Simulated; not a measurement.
**What other settings do to the phonons of (InP)1(MgS)2 [001] superlattice, started as zinc blende**

Aim: a phonon run on (InP)1(MgS)2 [001] superlattice, started as zinc blende at the usual settings, then tests of other inputs against it.

Calculated with an electronic-structure code; DFT PBE, scalar-relativistic, plane waves, PAW.

The structure was built from a prototype and need not be the compound's stable phase.

In doubt: the program warns that the response may not be converged on this k-mesh, which bears on the force constants and all frequencies.

**1. The structure**

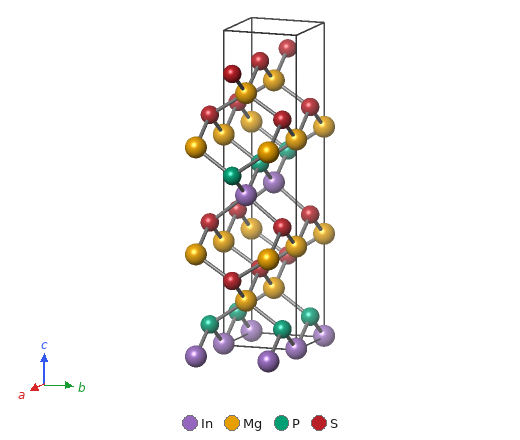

The starting structure, seen slightly off an axis (indium purple, magnesium orange, phosphorus teal, sulfur red). 2×1×1 cells are drawn. This picture shows the conventional cell, with its axes. Some periodic images of atoms are drawn too.

Structure file:

```cif
data_structure
_symmetry_space_group_name_H-M 'P 1'
_symmetry_Int_Tables_number 1
_cell_length_a 4.1406
_cell_length_b 4.1625
_cell_length_c 9.0523
_cell_angle_alpha 103.292
_cell_angle_beta 76.779
_cell_angle_gamma 90.000
_cell_volume 147.59
loop_
_atom_site_label
_atom_site_type_symbol
_atom_site_fract_x
_atom_site_fract_y
_atom_site_fract_z
_atom_site_occupancy
In1 In 0.99554 0.00446 0.00893 1
Mg2 Mg 0.33122 0.66878 0.33755 1
Mg3 Mg 0.67131 0.32869 0.65739 1
P4 P 0.41418 0.08582 0.17164 1
S5 S 0.74789 0.75211 0.50422 1
S6 S 0.08987 0.41013 0.82026 1
```

**2. Linear response at the zone centre**

The cell comes from relaxations at this level that are not shown. The zone centre is the only wavevector solved here; it holds the modes that light can see, as far as symmetry allows. The response to a homogeneous field gives the Born charges and the dielectric tensor, and its change with displacement the Raman tensors.

input.yaml

```yaml
crystal:
  lattice:
    - [2.9278738996, 2.9278738996, 0.0]
    - [-2.9433254179, 2.9433254179, 0.0]
    - [2.9355996588, -0.0077257591, 8.563056859]
  atoms:
    - { symbol: In, position: [-0.0044640884, 0.0044640884, 0.0089281767] }
    - { symbol: Mg, position: [0.3312231163, 0.6687768837, 0.3375537673] }
    - { symbol: Mg, position: [0.6713054755, 0.3286945245, 0.657389049] }
    - { symbol: P, position: [0.4141784263, 0.0858215737, 0.1716431475] }
    - { symbol: S, position: [0.7478884551, 0.7521115449, 0.5042230897] }
    - { symbol: S, position: [0.0898686152, 0.4101313848, 0.8202627697] }
kpoints:
  mp_grid: { grid: [8, 8, 8] }
hamiltonian:
  xc: pbe
scf:
  occupations: { method: fixed }
output:
  eigenvalues: true
phonons:
  method: dfpt
  dielectric: true
  rigid_motions: translations
  raman: true
```

Command:

```bash
$ dft run input.yaml --threads 8 --pin off --max-ram 14336MiB --backend cpu --events-out ev --progress --plain --runs-dir out
```

Numbers of over 12 decimals in the logs are rounded to 6 here.

The log of the run:

```text
Warning: crystal.symmetry: narrowed to the stabiliser of the run's FFT grids — unitary ops 4 → 1. A phonons.method: dfpt run fills in the rows of the dynamical matrix that it does not solve by its symmetry operations, which is exact only for operations that map its FFT grids onto themselves: filled in by any other, the frequencies could depend on the order in which like atoms are typed, or, by more than the grids' own error, on where the crystal sits among the grids' points. Excluded: 3 operations. The run can therefore solve more perturbations, solve them on more k-points, or both, and cost more. [rest of the remark cut]
Engine: dft, aarch64-unknown-linux-gnu
Pseudopotentials: kind: paw
Pseudopotential: In, paw, valence charge 13, recommended cutoff 420 eV (normal), In.paw
Pseudopotential: Mg, paw, valence charge 10, recommended cutoff 420 eV (normal), Mg.paw
Pseudopotential: P, paw, valence charge 5, recommended cutoff 420 eV (normal), P.paw
Pseudopotential: S, paw, valence charge 6, recommended cutoff 420 eV (normal), S.paw
Functional definition: PBE
  parameter kappa = 0.804
  parameter beta = 0.066725
  exchange = pbe_x(kappa = kappa, mu = beta*pi^2/3)
  correlation = pbe_c(beta = beta)
Crystal: 6 atoms, lattice volume = 147.587 Å³
Basis set: ecut = 420 eV, 2865 PW (Γ), exchange–correlation on 60×60×128 points (8 copies of the dense FFT grid, shifted against one another)
Bands: 31, of which v1, the nominal top of the filled ones, is band 25 counted from 1 (24 counted from 0)
Symmetry: 4 space group operations
k-points: 260 of 512 (irreducible under 1 space group operation, time reversal used)
Non-local potential: In, projectors of the file, l = 0: 2, l = 1: 2, l = 2: 2, l = 3: 2
Non-local potential: Mg, projectors of the file, l = 0: 3, l = 1: 2, l = 2: 1
Non-local potential: P, projectors of the file, l = 0: 2, l = 1: 2, l = 2: 2
Non-local potential: S, projectors of the file, l = 0: 2, l = 1: 2, l = 2: 2
PAW form: soft (Blöchl's): semilocal exchange-correlation on the pseudo side does not see the compensation charge
PAW one-centre angular grid: In, 590 points (default); XC on 64 Gauss nodes
PAW one-centre angular grid: Mg, 110 points (default); XC on 64 Gauss nodes
PAW one-centre angular grid: P, 110 points (default); XC on 64 Gauss nodes
PAW one-centre angular grid: S, 110 points (default); XC on 64 Gauss nodes
Initial density: superposition of atomic densities (neutral atoms: chi_scale 0, normalization atom), corrected by the library's trained network
Initial wavefunctions: pseudopotential atomic-orbital guess
Functional: x = pbe(κ = 0.804, μ = 0.219515), c = pbe(β = 0.066725)
SCF iter   1: F=—  HF=-12010.797484 eV  |F-HF|=—  |Δ(HF+E_count)|=         —  Δρ=8.96e-4  dr2=2.01e-3  ethr=1.77e-3  ⟨swp⟩=5.6  Hψ=30624  notcnv=0  defer=1015
preconditioner: auto → Resta (q_TF=auto, 2.278 Å⁻¹)  ε∞=3.3  [insulator: Δε(μ)=1.123 eV  Ē_g=11.643 eV  n_scr=34 (ndim 8)  ℏωp=17.8 eV  f_vac=0.022  ε∞_Penn≈3.3]
SCF iter   2: F=—  HF=-12010.794389 eV  |F-HF|=—  |Δ(HF+E_count)|=   3.10e-3  Δρ=5.37e-4  dr2=4.90e-4  ethr=4.01e-6  ⟨swp⟩=3.0  Hψ=17868  notcnv=0  defer=1040
SCF iter   3: F=—  HF=-12010.794391 eV  |F-HF|=—  |Δ(HF+E_count)|=   1.89e-6  Δρ=2.26e-4  dr2=1.06e-4  ethr=9.79e-7  ⟨swp⟩=2.0  Hψ=12535  notcnv=0  defer=1040
SCF iter   4: F=—  HF=-12010.794446 eV  |F-HF|=—  |Δ(HF+E_count)|=   5.54e-5  Δρ=6.48e-5  dr2=8.71e-6  ethr=2.12e-7  ⟨swp⟩=2.0  Hψ=10452  notcnv=0  defer=1040
SCF iter   5: F=—  HF=-12010.794451 eV  |F-HF|=—  |Δ(HF+E_count)|=   4.78e-6  Δρ=2.03e-5  dr2=7.29e-7  ethr=1.74e-8  ⟨swp⟩=2.7  Hψ=12830  notcnv=0  defer=968
SCF iter   6: F=—  HF=-12010.794451 eV  |F-HF|=—  |Δ(HF+E_count)|=   1.78e-7  Δρ=6.17e-6  dr2=8.34e-8  ethr=1.46e-9  ⟨swp⟩=2.0  Hψ=12162  notcnv=0  defer=965
SCF iter   7: F=—  HF=-12010.794451 eV  |F-HF|=—  |Δ(HF+E_count)|=   3.59e-8  Δρ=2.09e-6  dr2=9.04e-9  ethr=1.67e-10  ⟨swp⟩=2.1  Hψ=10757  notcnv=0  defer=966
SCF iter   8: F=—  HF=-12010.794451 eV  |F-HF|=—  |Δ(HF+E_count)|=   4.54e-9  Δρ=6.39e-7  dr2=1.02e-9  ethr=1.81e-11  ⟨swp⟩=2.2  Hψ=12109  notcnv=0  defer=966
SCF iter   9: F=-12010.794451 eV  HF=-12010.794451 eV  |F-HF|=2.18e-11  |Δ(HF+E_count)|=  5.64e-11  Δρ=1.80e-7  dr2=6.31e-11  ethr=1.00e-12  ⟨swp⟩=15.8  Hψ=70135  notcnv=0
SCF 1 converged in 9 iterations: F = -12010.794451 eV  dr2 = 6.31e-11
  Residual-converged pass: ⟨swp⟩=1.1  Hψ=9135  notcnv=0  max |occ|·‖R‖ = 7.1e-9 eV (tolerance 1.0e-8 eV)  dr2=6.31e-11  dr2_onsite=8.66e-12  max |Δocc| = 0.0e0
  greatest PAW one-centre occupation: 1.000 electrons in one spin orbital (limit 2), on the Mg atom at site 1 (counted from 0), in its partial waves of l = 0
NSCF: frozen V_eff on 4 k-points
DFPT response loops at Γ: preconditioner auto → Resta (q_TF=auto, 2.278 Å⁻¹)  ε∞=7.3 (no band partly filled); β = 1.00, the filter's whole step (`scf.mixing.beta` (0.50) is not read by the response loops at its default; to damp them type it under 1.00, their step now; it binds the ground state too); Broyden in place of MSR1
── the response to a field inside a basis, on 10×10×8 k-points: an SCF that follows is theirs, and a resumed run solves both again ──
Bands: 26, of which v1, the nominal top of the filled ones, is band 25 counted from 1 (24 counted from 0)
k-points: 400
Initial density: handed on by an earlier stage of this run
Initial wavefunctions: pseudopotential atomic-orbital guess (no wavefunctions were taken with the density)
Eigensolver: Dense (400 Hₖ)
SCF iter   1: F=—  HF=-12010.769163 eV  |F-HF|=—  |Δ(HF+E_count)|=         —  Δρ=1.15e-4  dr2=5.60e-6  ethr=1.00e-1
preconditioner: auto → Resta (q_TF=auto, 2.278 Å⁻¹)  ε∞=4.2  [insulator: Δε(μ)=1.224 eV  Ē_g=9.935 eV  n_scr=34 (ndim 8)  ℏωp=17.8 eV  f_vac=0.022  ε∞_Penn≈4.2]
SCF iter   2: F=—  HF=-12010.769170 eV  |F-HF|=—  |Δ(HF+E_count)|=   7.27e-6  Δρ=6.19e-5  dr2=1.83e-6  ethr=1.12e-8
SCF iter   3: F=—  HF=-12010.769173 eV  |F-HF|=—  |Δ(HF+E_count)|=   3.15e-6  Δρ=5.14e-6  dr2=5.09e-8  ethr=3.66e-9
SCF iter   4: F=—  HF=-12010.769173 eV  |F-HF|=—  |Δ(HF+E_count)|=   2.89e-8  Δρ=2.01e-6  dr2=6.69e-9  ethr=1.02e-10
SCF iter   5: F=—  HF=-12010.769173 eV  |F-HF|=—  |Δ(HF+E_count)|=   1.03e-8  Δρ=5.75e-7  dr2=9.68e-10  ethr=1.34e-11
SCF iter   6: F=-12010.769173 eV  HF=-12010.769173 eV  |F-HF|=4.37e-11  |Δ(HF+E_count)|=  8.62e-10  Δρ=1.45e-7  dr2=4.28e-11  ethr=1.94e-12
SCF 1 converged in 6 iterations: F = -12010.769173 eV  dr2 = 4.28e-11
DFPT response loops at Γ: preconditioner auto → Resta (q_TF=auto, 2.278 Å⁻¹)  ε∞=7.0 (no band partly filled); β = 1.00, the filter's whole step (`scf.mixing.beta` (0.50) is not read by the response loops at its default; to damp them type it under 1.00, their step now; it binds the ground state too); Broyden in place of MSR1
DFPT response loops at Γ: mixed as the last ones told, above
WARN: field response: ε∞ stands inside a basis, on 10×10×8 points; the force constants stand on the 8×8×8 k-mesh, whose period is 11.07 times the interband length at k = (0.0000, 0.0000, 0.0000), direct gap 1.371 eV, under 14: take them and everything formed from them as unconverged, and compare with a denser kpoints.mp_grid
SCF converged after 9 iterations
Free energy (F): -12010.794451 eV
Harris-Foulkes:  -12010.794451 eV  (|F-HF|=2.18e-11)
Internal energy: -12010.794451 eV  (E = F + TS)
E sigma→0 (E₀):  -12010.794451 eV
Fermi energy:    4.903631 eV
--- Per-component energies (eV) ---
  E_band       = -813.276247
  E_kinetic    = 678.492421
  E_local      = -5238.159264  (includes V_loc(G=0)·N_el)
  E_nonlocal   = 649.148492
  E_hartree    = 1942.821110
  E_xc         = -529.182892
  E_vxc        = -409.888674  (∫ρ·V_xc dr)
  E_paw        = -6510.883793  (= ΣΔE_a)
  E_vpaw       = -378.511199  (= ΣTr[D̂ρ^β])
  E_aug_tail   = 0.000029  (compensation charges beyond the density's cutoff)
  E_ewald      = -3003.030553
  E_smearing   = -0.000000  (= −TS)
  E_closure    = 0.000000  (closes the sum)
  Σ components = -12010.794451   (vs F -12010.794451, Δ=0.00e0)
--- Band table (eV; the first three rows and the last of 260) ---
  k-point 0: bands = [... 21 lower, 2.9607, 4.0172, 4.3055, 4.6627, 6.0339, 7.5730, 8.1890, 8.4671, ... 2 higher]
  k-point 1: bands = [... 21 lower, 2.9816, 3.8835, 4.2912, 4.6492, 6.1751, 7.4751, 8.2547, 8.4944, ... 2 higher]
  k-point 2: bands = [... 21 lower, 3.0315, 3.5741, 4.2554, 4.6160, 6.4935, 7.3167, 8.2500, 8.6437, ... 2 higher]
  k-point 259: bands = [... 21 lower, 2.2075, 2.4741, 3.2233, 3.2300, 7.1167, 7.5946, 8.2914, 8.7824, ... 2 higher]
--- Phonons (Γ-DFPT): 18 representative perturbations + reference, on 260 of 512 k-points (Σ response iterations 54) ---
  ASR residual: 1.172e-4 → 0.000e0 eV/Å²; symmetrization residual: 1.310e-5 eV/Å²
  The last average, over the group as it would stand without the narrowing to the FFT grids, took up to 4.877e-6 eV/Å² of the zone centre's force constants
  ASR residual per site (eV/Å²): 5.21e-5 8.71e-5 8.83e-5 6.05e-5 1.17e-4 4.98e-5
  Γ frequencies (cm⁻¹): 0.00 0.00 0.00 70.05 81.10 110.02 113.72 158.81 212.28 224.31 285.96 289.29 310.92 313.69 332.10 338.57 353.09 357.10
  ε∞ (high-frequency dielectric tensor):
        6.003338     0.461971    -0.000000
        0.461971     6.003338    -0.000000
       -0.000000    -0.000000     5.435178
  ε⁰ (static dielectric tensor: ions relaxed, cell fixed):
        9.847513    -0.449127    -0.000000
       -0.449127     9.847513    -0.000000
       -0.000000    -0.000000     8.653302
  ε⁰ − ε∞ (ionic part):
        3.844174    -0.911097     0.000000
       -0.911097     3.844174     0.000000
        0.000000     0.000000     3.218125
  softest optical mode at Γ: 70.05 cm⁻¹; the repairs (sum rule, projections) moved no ω² at Γ by more than (2.23 cm⁻¹)²
  Born effective charges Z* (e; rows j = field, columns β = displacement):
    site 0:
         2.81794    0.06711   -0.00000
         0.06711    2.81794   -0.00000
        -0.00000   -0.00000    1.89868
    site 1:
         1.77116   -0.12836    0.00000
        -0.12836    1.77116    0.00000
         0.00000    0.00000    2.02057
    site 2:
         1.92405    0.01787    0.00000
         0.01787    1.92405    0.00000
         0.00000    0.00000    2.32250
    site 3:
        -2.14511   -0.25561    0.00000
        -0.25561   -2.14511    0.00000
         0.00000    0.00000   -1.67033
    site 4:
        -2.10616    0.03011   -0.00000
         0.03011   -2.10616   -0.00000
        -0.00000   -0.00000   -2.36170
    site 5:
        -2.26189    0.26889   -0.00000
         0.26889   -2.26189   -0.00000
        -0.00000   -0.00000   -2.20973
  Z* charge neutrality: 9.335e-3 e pre-enforcement
  solved inside a basis spanned on kpoints, on 10×10×8 k-points transformed towards the longest dipole: ε∞ is read to err by 2.7e-2, Z* by 2.2e-2 e (field_mesh: kpoints solves on kpoints); Z* is corrected for what the basis lacks
  Raman tensors (in the event stream and the table raman_tensors.tsv): an entry may err by 9.9e-2 Å², one of the second-order susceptibility by 2.6e-1 pm/V (basis, points and sum rule); their sum over the sites missed zero by 7.153e-4 Å² ahead of its enforcement
  optical modes at Γ without the LO–TO term, one row a degenerate level:
      ω (cm⁻¹)  modes    IR ((D/Å)²/amu)  static Raman (Å⁴/amu)  depolarisation
         70.05      1             0.4294                 3.9125           0.750
         81.10      1             0.1050                 8.6846           0.750
        110.02      1             0.0396                 7.8783           0.750
        113.72      1             0.0255                 4.5469           0.750
        158.81      1             0.2315                13.3138           0.018
        212.28      1             6.1346                 1.7093           0.750
        224.31      1             0.5267               187.6169           0.042
        285.96      1             4.1553                11.3783           0.750
        289.29      1             8.2174                78.9299           0.107
        310.92      1             8.6326                 0.0085           0.750
        313.69      1            10.1941                36.5992           0.011
        332.10      1             4.3795                13.7134           0.750
        338.57      1             5.1481                57.0078           0.750
        353.09      1             0.1558                65.4212           0.263
        357.10      1             7.9637                 5.9982           0.750
  optical modes at Γ + LO–TO along q̂ = [1.0000, 0.0000, 0.0000]:
      ω (cm⁻¹)  modes    IR ((D/Å)²/amu)  static Raman (Å⁴/amu)  depolarisation
         72.25      1             0.2920                 3.2341           0.750
         81.71      1             0.0680                 8.3258           0.750
        110.16      1             0.0274                 8.1521           0.750
        113.81      1             0.0187                 4.5746           0.750
        158.81      1             0.2315                13.3138           0.018
        222.49      1             5.0588                 4.7585           0.750
        224.31      1             0.5267               187.6169           0.042
        289.29      1             8.2174                78.9299           0.107
        289.83      1             1.1735                 9.9285           0.750
        313.69      1            10.1941                36.5992           0.011
        318.88      1             6.2274                 1.0784           0.750
        334.70      1             2.6478                25.4179           0.750
        346.73      1             5.9998                36.6042           0.750
        353.09      1             0.1558                65.4212           0.263
        390.64      1            15.5000               108.1336           0.750
  optical modes at Γ + LO–TO along q̂ = [0.0000, 1.0000, 0.0000]:
      ω (cm⁻¹)  modes    IR ((D/Å)²/amu)  static Raman (Å⁴/amu)  depolarisation
         72.25      1             0.2920                 3.2341           0.750
         81.71      1             0.0680                 8.3258           0.750
        110.16      1             0.0274                 8.1521           0.750
        113.81      1             0.0187                 4.5746           0.750
        158.81      1             0.2315                13.3138           0.018
        222.49      1             5.0588                 4.7585           0.750
        224.31      1             0.5267               187.6169           0.042
        289.29      1             8.2174                78.9299           0.107
        289.83      1             1.1735                 9.9285           0.750
        313.69      1            10.1941                36.5992           0.011
        318.88      1             6.2274                 1.0784           0.750
        334.70      1             2.6478                25.4179           0.750
        346.73      1             5.9998                36.6042           0.750
        353.09      1             0.1558                65.4212           0.263
        390.64      1            15.5000               108.1336           0.750
  optical modes at Γ + LO–TO along q̂ = [0.0000, 0.0000, 1.0000]:
      ω (cm⁻¹)  modes    IR ((D/Å)²/amu)  static Raman (Å⁴/amu)  depolarisation
         70.05      1             0.4294                 3.9125           0.750
         81.10      1             0.1050                 8.6846           0.750
        110.02      1             0.0396                 7.8783           0.750
        113.72      1             0.0255                 4.5469           0.750
        159.88      1             0.0706                13.1288           0.034
        212.28      1             6.1346                 1.7093           0.750
        225.71      1             0.1058               198.1148           0.036
        285.96      1             4.1553                11.3783           0.750
        298.75      1             0.3648               100.3265           0.110
        310.92      1             8.6326                 0.0085           0.750
        332.10      1             4.3795                13.7134           0.750
        338.57      1             5.1481                57.0078           0.750
        352.15      1             0.3763                64.0660           0.146
        357.10      1             7.9637                 5.9982           0.750
        379.36      1            18.4080               106.9666           0.554
```

It took 34 min on 8 threads of Arm Neoverse V1, shared host; peak memory 6.8 GiB; 4.1 h of CPU time.

This step gave:

| Quantity | Value |
| --- | --- |
| gap on the k-mesh | 1.130 eV |
| volume per atom | 24.60 Å³ |
| sum-rule residual before enforcement | 1.17e-4 eV/Å² |
| miss of the charge sum rule | 0.009335 e |
| estimated error of the dielectric tensor | 0.02701 |
| estimated error of the Born charges | 0.02208 e |
| point group | mm2 |
| highest optical mode at the zone centre (no LO-TO term) | 357.1 cm⁻¹ |
| lowest optical zone-centre mode | 70.05 cm⁻¹ |
| mean high-frequency dielectric constant | 5.814 |
| largest Born charge (third of the trace) | 2.511 e |
| mean static dielectric constant | 9.449 |
| top of the zone-centre spectrum with the field | 390.6 cm⁻¹ |

Without the LO-TO term. Patterns of degenerate modes are one choice out of their space. Modes at Γ, with each element's share of the kinetic energy:

```csv
mode,frequency (cm⁻¹),symmetry,In %,Mg %,P %,S %
1,0.0,acoustic,44,19,12,25
2,0.0,acoustic,44,19,12,25
3,0.0,acoustic,44,19,12,25
4,70.0,B2,46,25,15,15
5,81.1,B1,38,27,6,29
6,110.0,B2,0,47,27,26
7,113.7,B1,0,51,0,49
8,158.8,A1,38,20,1,41
9,212.3,B2,9,2,0,88
10,224.3,A1,0,39,16,44
11,286.0,B1,0,51,0,49
12,289.3,A1,14,15,37,34
13,310.9,B1,0,52,0,47
14,313.7,A1,3,52,0,44
15,332.1,B2,0,53,3,44
16,338.6,B1,18,0,82,0
17,353.1,A1,0,54,34,12
18,357.1,B2,0,54,43,3
```

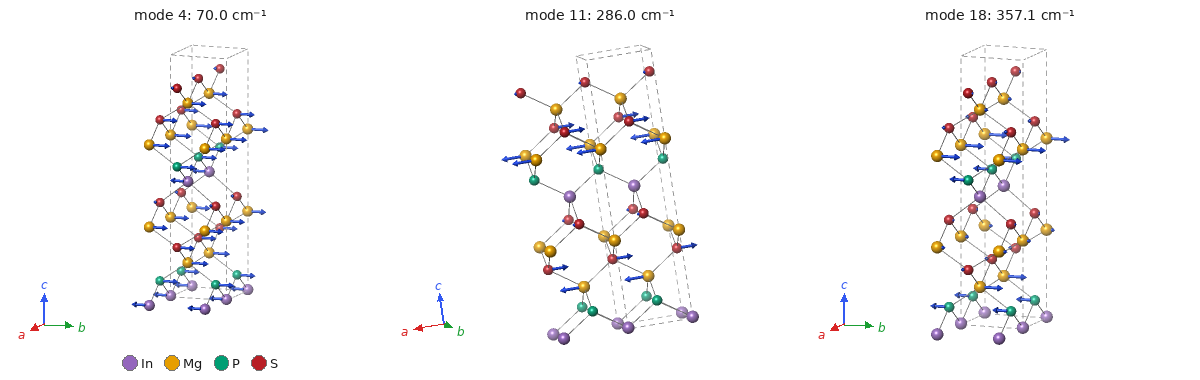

Displacement patterns of modes 4, 11 and 18 at Γ; arrows are exaggerated. 2×1×1 conventional cells are drawn. Some periodic images of atoms are drawn too.

Before it was imposed, the acoustic sum rule was missed by 1.2e-4 eV/Å² and the charge sum rule by 0.0093 e. Small misses are needed for a sound result but don't prove that mesh and cutoff are converged. The lowest optical mode is real, 70.0 cm⁻¹.

The log warns of the k mesh: “the force constants stand on the 8×8×8 k-mesh, whose period is 11.07 times the interband length at k = (0.0000, 0.0000, 0.0000), direct gap 1.371 eV, under 14: take them and everything formed from them as unconverged”.

[end of part 1 of 2]

[Logs are printed without paths, hosts, clocks, repeated set-up lines and the standing remarks that a program may print on its own settings, such as how far it seeks lower states.]

[Hosts, paths, dates, database ids (printed as entryN), source tags and the programs' standing remarks are cut or masked in the printed files.]
